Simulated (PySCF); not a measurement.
## Run report: C₂F₃N, polarizability calculation

The run: polarizability calculation of C₂F₃N, SMILES [C-]#[N+]C(F)(F)F. Method and program: HF/cc-pwCVDZ, RHF (PySCF 2.14.0).

The geometry comes from this level: GFN2-xTB.

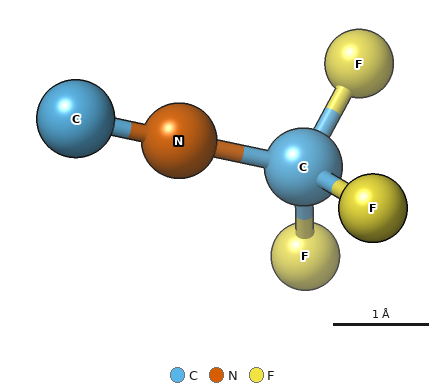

Figure 1. The structure as given in the input (ball-and-stick view, seen at a tilt). Bond lengths as drawn: C–F 1.33 Å and C–N 1.16 to 1.40 Å.

**Input (input.py)**
```python
import numpy
from pyscf import gto, scf
from pyscf.prop.polarizability import rhf

mol = gto.M(
    atom='''
C      0.849940    -1.740110     0.908070
N      0.386580    -0.793730     0.413170
C     -0.167210     0.341740    -0.178730
F     -1.294560     0.045280    -0.820450
F      0.674440     0.879790    -1.058690
F     -0.449190     1.267030     0.736630
''',
    verbose=3,
    charge=0,
    basis='cc-pwcvdz',
    max_memory=1860,
)

mf = scf.RHF(mol)
mf.conv_tol = 1e-10
mf.kernel()
if not mf.converged:
    mf = mf.newton().run(mf.mo_coeff, mf.mo_occ)

etot = mf.e_tot
print('E(%s) = %.9f' % ('HF', etot))
pol = rhf.Polarizability(mf)
alpha = pol.polarizability()
print('isotropic polarizability %.4f bohr^3' % (numpy.trace(alpha) / 3))
alpha_w = pol.polarizability_with_freq(freq=0.0774)
beta = pol.hyper_polarizability()
```

Command:
```bash
OMP_NUM_THREADS=1 python input.py
```

**The program's output**
```
converged SCF energy = -428.492501805863
E(HF) = -428.492501806
isotropic polarizability 22.8189 bohr^3
```

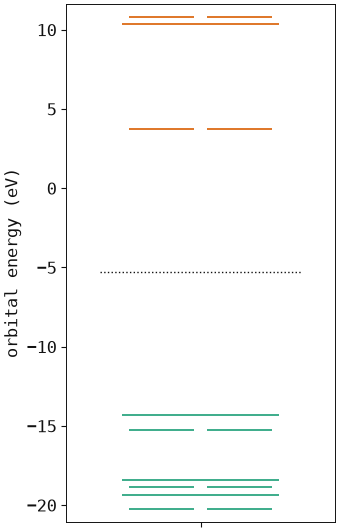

Figure 2. Orbital energies near the frontier; the dotted line parts filled from empty levels, and levels within 0.02 eV of each other stand side by side. Highest filled −14.28 eV, lowest empty 3.71 eV, 17.99 eV apart.

**Key numbers**

| quantity | value |
| --- | --- |
| outcome | converged |
| total energy | −428.492502 hartree |
| basis functions | 108 |
| HOMO | −14.28 eV |
| LUMO | 3.71 eV |
| dipole moment | 0.33 D |
| hardware | 1 thread of Arm Neoverse V1, 24 GiB of memory available, shared host |
| wall time | 66 s |
| peak memory | 0.25 GiB |
